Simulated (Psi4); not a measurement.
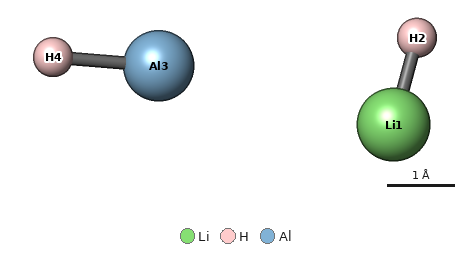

Figure 1. The structure (ball-and-stick view, seen at a tilt; atoms are numbered from 1 in the order of the input). Sticks mark near contacts. Bond lengths as drawn: Al–H 1.62 Å and H–Li 1.45 Å.

Run report: AlLiH₂, interaction calculation (part 1 of 3)

AlLiH₂, SMILES [LiH].[AlH], computed with SAPT(DFT)/def2-TZVP, RHF (Psi4 1.11).

The geometry comes from this level: GFN2-xTB.

Log
```
Psi4 1.11 release

         ---------------------------------------------------------
                            SAPT(DFT) Procedure

         ---------------------------------------------------------

Warning! The default value of SAPT_DFT_EXCH_DISP_SCALE_SCHEME has changed from DISP to FIXED. Please be careful comparing results with earlier versions.

  ==> Algorithm <==

   SAPT DFT Functional              PBE
   Monomer A GRAC Shift        0.200000
   Monomer B GRAC Shift        0.100000
   Delta HF                        True
   JK Algorithm                      DF

   Required computations:
     HF   (Dimer)
     HF   (Monomer A)
     HF   (Monomer B)
     DFT  (Monomer A)
     DFT  (Monomer B)

   => Loading Basis Set <=

    Name: DEF2-TZVP
    Role: ORBITAL
    Keyword: BASIS

         ---------------------------------------------------------
                         SAPT(DFT): delta HF Dimer
         ---------------------------------------------------------
                                   SCF
                              RHF Reference
                        1 Threads,   1525 MiB Core
         ---------------------------------------------------------

  ==> Geometry <==

    Molecular point group: c1
    Full point group: C1

    Geometry (in Angstrom), charge = 0, multiplicity = 1:

       Center              X                  Y                   Z               Mass
    ------------   -----------------  -----------------  -----------------  -----------------
         LI           1.689680000000     0.089560000000     0.326050000000     7.016003436600
         H            1.152320000000     0.211910000000     1.663600000000     1.007825032230
         AL          -1.620860000000    -0.104130000000    -1.126110000000    26.981538530000
         H           -2.922950000000    -0.377870000000    -2.054950000000     1.007825032230

  Running in c1 symmetry.

  Rotational constants: A =      4.60422  B =      0.12059  C =      0.11758 [cm^-1]
  Rotational constants: A = 138031.00394  B =   3615.31813  C =   3524.99008 [MHz]
  Nuclear repulsion =   13.180808726633879

  Charge       = 0
  Multiplicity = 1
  Electrons    = 18
  Nalpha       = 9
  Nbeta        = 9

  ==> Algorithm <==

  SCF Algorithm Type is DF.
  DIIS enabled.
  MOM disabled.
  Fractional occupation disabled.
  Guess Type is SAD.
  Energy threshold   = 1.00e-08
  Density threshold  = 1.00e-08
  Integral threshold = 1.00e-12

  ==> Primary Basis <==

  Basis Set: DEF2-TZVP
    Blend: DEF2-TZVP
    Number of shells: 29
    Number of basis functions: 63
    Number of Cartesian functions: 68
    Spherical Harmonics?: true
    Max angular momentum: 3

   => Loading Basis Set <=

    Name: (DEF2-TZVP AUX)
    Role: JKFIT
    Keyword: DF_BASIS_SCF

  ==> Integral Setup <==

  DFHelper Memory: AOs need 0.007 GiB; user supplied 1.118 GiB.
  SCF_SUBTYPE=INCORE selected. In-core MEM_DF algorithm will be used.
  Using in-core AOs.

  ==> MemDFJK: Density-Fitted J/K Matrices <==

    J tasked:                   Yes
    K tasked:                   Yes
    wK tasked:                   No
    Memory [MiB]:              1144
    Algorithm:                 Core
    Schwarz Cutoff:           1E-12
    Mask sparsity (%):       6.1476
    Fitting Condition:        1E-10

   => Auxiliary Basis Set <=

  Basis Set: (DEF2-TZVP AUX)
    Blend: DEF2-UNIVERSAL-JKFIT
    Number of shells: 67
    Number of basis functions: 215
    Number of Cartesian functions: 255
    Spherical Harmonics?: true
    Max angular momentum: 4

  Minimum eigenvalue in the overlap matrix is 1.4355121062E-02.
  Reciprocal condition number of the overlap matrix is 3.6538678246E-03.
    Using symmetric orthogonalization.

  ==> Pre-Iterations <==

  SCF Guess: Superposition of Atomic Densities via on-the-fly atomic UHF (no occupation information).

   -------------------------
    Irrep   Nso     Nmo
   -------------------------
     A         63      63
   -------------------------
    Total      63      63
   -------------------------

  ==> Iterations <==

                           Total Energy        Delta E     RMS |[F,P]|

   @DF-RHF iter SAD:  -249.65461528103515   -2.49655e+02   0.00000e+00
   @DF-RHF iter   1:  -250.42139460870249   -7.66779e-01   2.58494e-03 ADIIS/DIIS
   @DF-RHF iter   2:  -250.43999140970612   -1.85968e-02   4.88296e-04 ADIIS/DIIS
   @DF-RHF iter   3:  -250.44080506226021   -8.13653e-04   1.31751e-04 ADIIS/DIIS
   @DF-RHF iter   4:  -250.44092944896096   -1.24387e-04   3.82709e-05 DIIS
   @DF-RHF iter   5:  -250.44094957645416   -2.01275e-05   1.03441e-05 DIIS
   @DF-RHF iter   6:  -250.44095162176663   -2.04531e-06   2.32960e-06 DIIS
   @DF-RHF iter   7:  -250.44095172544723   -1.03681e-07   4.30433e-07 DIIS
   @DF-RHF iter   8:  -250.44095172828889   -2.84166e-09   1.47383e-07 DIIS
   @DF-RHF iter   9:  -250.44095172874242   -4.53525e-10   4.84080e-08 DIIS
   @DF-RHF iter  10:  -250.44095172879656   -5.41434e-11   7.43731e-09 DIIS
  Energy and wave function converged.

  ==> Post-Iterations <==

    Orbital Energies [Eh]
    ---------------------

    Doubly Occupied:

       1A    -58.498631     2A     -4.911230     3A     -3.220651
       4A     -3.220626     5A     -3.219713     6A     -2.419215
       7A     -0.511107     8A     -0.316448     9A     -0.281327

    Virtual:

      10A      0.010701    11A      0.020084    12A      0.039396
      13A      0.105774    14A      0.117464    15A      0.141023
      16A      0.167767    17A      0.231867    18A      0.267888
      19A      0.269529    20A      0.274180    21A      0.276776
      22A      0.308051    23A      0.332414    24A      0.339958
      25A      0.352871    26A      0.410961    27A      0.538135
      28A      0.627096    29A      0.699397    30A      0.743126
      31A      0.834001    32A      0.889359    33A      0.889555
      34A      0.891024    35A      0.897352    36A      0.904346
      37A      0.906799    38A      0.917199    39A      0.918444
      40A      0.936878    41A      0.943612    42A      1.027766
      43A      1.137514    44A      1.618788    45A      1.839567
      46A      1.848041    47A      2.030327    48A      2.030751
      49A      2.175701    50A      2.176920    51A      2.273263
      52A      2.301520    53A      2.469370    54A      2.943273
      55A      3.027954    56A      6.379127    57A      6.394352
      58A      6.492742    59A      7.066980    60A      9.844412
      61A      9.845358    62A      9.950985    63A     15.069678

    Final Occupation by Irrep:
              A
    DOCC [     9 ]
    NA   [     9 ]
    NB   [     9 ]

  @DF-RHF Final Energy:  -250.44095172879656

   => Energetics <=

    Nuclear Repulsion Energy =             13.1808087266338791
    One-Electron Energy =                -374.0456256586514314
    Two-Electron Energy =                 110.4238652032209842
    Total Energy =                       -250.4409517287965627

Computation Completed

Properties will be evaluated at   0.000000,   0.000000,   0.000000 [a0]

Properties computed using the SCF density matrix

 Multipole Moments:

 ------------------------------------------------------------------------------------
     Multipole            Electronic (a.u.)      Nuclear  (a.u.)        Total (a.u.)
 ------------------------------------------------------------------------------------

 L = 1.  Multiply by 2.5417464519 to convert [e a0] to [Debye]
 Dipole X            :         33.9454714          -33.5856678            0.3598036
 Dipole Y            :          2.1824360           -2.3639907           -0.1815547
 Dipole Z            :         24.5955064          -26.5556220           -1.9601157
 Magnitude           :                                                    2.0011182

 ------------------------------------------------------------------------------------

	total time  =          0 seconds =       0.00 minutes

   => Loading Basis Set <=

    Name: DEF2-TZVP
    Role: ORBITAL
    Keyword: BASIS

         ---------------------------------------------------------
                       SAPT(DFT): delta HF Monomer A
         ---------------------------------------------------------
                                   SCF
                              RHF Reference
                        1 Threads,   1525 MiB Core
         ---------------------------------------------------------

  ==> Geometry <==

    Molecular point group: c1
    Full point group: C1

    Geometry (in Angstrom), charge = 0, multiplicity = 1:

       Center              X                  Y                   Z               Mass
    ------------   -----------------  -----------------  -----------------  -----------------
         LI           1.689680000000     0.089560000000     0.326050000000     7.016003436600
         H            1.152320000000     0.211910000000     1.663600000000     1.007825032230
      Gh(AL)         -1.620860000000    -0.104130000000    -1.126110000000    26.981538530000
      Gh(H)          -2.922950000000    -0.377870000000    -2.054950000000     1.007825032230

  Running in c1 symmetry.

  Rotational constants: A =      4.60422  B =      0.12059  C =      0.11758 [cm^-1]
  Rotational constants: A = 138031.00394  B =   3615.31813  C =   3524.99008 [MHz]
  Nuclear repulsion =    1.097392847352622

  Charge       = 0
  Multiplicity = 1
  Electrons    = 4
  Nalpha       = 2
  Nbeta        = 2

   => Loading Basis Set <=

    Name: (DEF2-TZVP AUX)
    Role: JKFIT
    Keyword: DF_BASIS_SCF

  Using user-supplied JK object.

Re-using passed JK object instead of rebuilding
  ==> Integral Setup <==

  Minimum eigenvalue in the overlap matrix is 1.4355121062E-02.
  Reciprocal condition number of the overlap matrix is 3.6538678246E-03.
    Using symmetric orthogonalization.

  ==> Iterations <==

                           Total Energy        Delta E     RMS |[F,P]|

   @DF-RHF iter SAD:    -7.70302343878474   -7.70302e+00   0.00000e+00
   @DF-RHF iter   1:    -7.96954265798710   -2.66519e-01   1.74576e-03 ADIIS/DIIS
   @DF-RHF iter   2:    -7.98099678653897   -1.14541e-02   2.32037e-04 ADIIS/DIIS
   @DF-RHF iter   3:    -7.98147996495056   -4.83178e-04   6.49832e-05 DIIS
   @DF-RHF iter   4:    -7.98154310091837   -6.31360e-05   1.91627e-05 DIIS
   @DF-RHF iter   5:    -7.98154997170285   -6.87078e-06   2.40246e-06 DIIS
   @DF-RHF iter   6:    -7.98155006239457   -9.06917e-08   2.59460e-07 DIIS
   @DF-RHF iter   7:    -7.98155006346749   -1.07292e-09   2.02646e-08 DIIS
   @DF-RHF iter   8:    -7.98155006347159   -4.09894e-12   3.21892e-09 DIIS
  Energy and wave function converged.

  ==> Post-Iterations <==

    Final Occupation by Irrep:
              A
    DOCC [     2 ]
    NA   [     2 ]
    NB   [     2 ]

  @DF-RHF Final Energy:    -7.98155006347159

   => Energetics <=

    Nuclear Repulsion Energy =              1.0973928473526215
    One-Electron Energy =                 -12.6643697711422369
    Two-Electron Energy =                   3.5854268603180275
    Total Energy =                         -7.9815500634715884

Computation Completed

Properties will be evaluated at   0.000000,   0.000000,   0.000000 [a0]

Properties computed using the SCF density matrix

 Multipole Moments:

 ------------------------------------------------------------------------------------
     Multipole            Electronic (a.u.)      Nuclear  (a.u.)        Total (a.u.)
 ------------------------------------------------------------------------------------

 L = 1.  Multiply by 2.5417464519 to convert [e a0] to [Debye]
 Dipole X            :        -10.9176872           11.7566665            0.8389794
 Dipole Y            :         -1.0993604            0.9081835           -0.1911769
 Dipole Z            :         -7.0817861            4.9921840           -2.0896021
 Magnitude           :                                                    2.2598390

 ------------------------------------------------------------------------------------

	total time  =          0 seconds =       0.00 minutes

   => Loading Basis Set <=

    Name: DEF2-TZVP
    Role: ORBITAL
    Keyword: BASIS

         ---------------------------------------------------------
                       SAPT(DFT): delta HF Monomer B
         ---------------------------------------------------------
                                   SCF
                              RHF Reference
                        1 Threads,   1525 MiB Core
         ---------------------------------------------------------

  ==> Geometry <==

    Molecular point group: c1
    Full point group: C1

    Geometry (in Angstrom), charge = 0, multiplicity = 1:

       Center              X                  Y                   Z               Mass
    ------------   -----------------  -----------------  -----------------  -----------------
      Gh(LI)          1.689680000000     0.089560000000     0.326050000000     7.016003436600
      Gh(H)           1.152320000000     0.211910000000     1.663600000000     1.007825032230
         AL          -1.620860000000    -0.104130000000    -1.126110000000    26.981538530000
         H           -2.922950000000    -0.377870000000    -2.054950000000     1.007825032230

  Running in c1 symmetry.
```

The Psi4 run behind this (4 atoms in its input) needed 7.5 s of wall time on one thread of AMD EPYC 9B45 (Zen 5). Command: `psi4 -n 1 alh2li.inp alh2li.out`. The host was shared with other jobs.
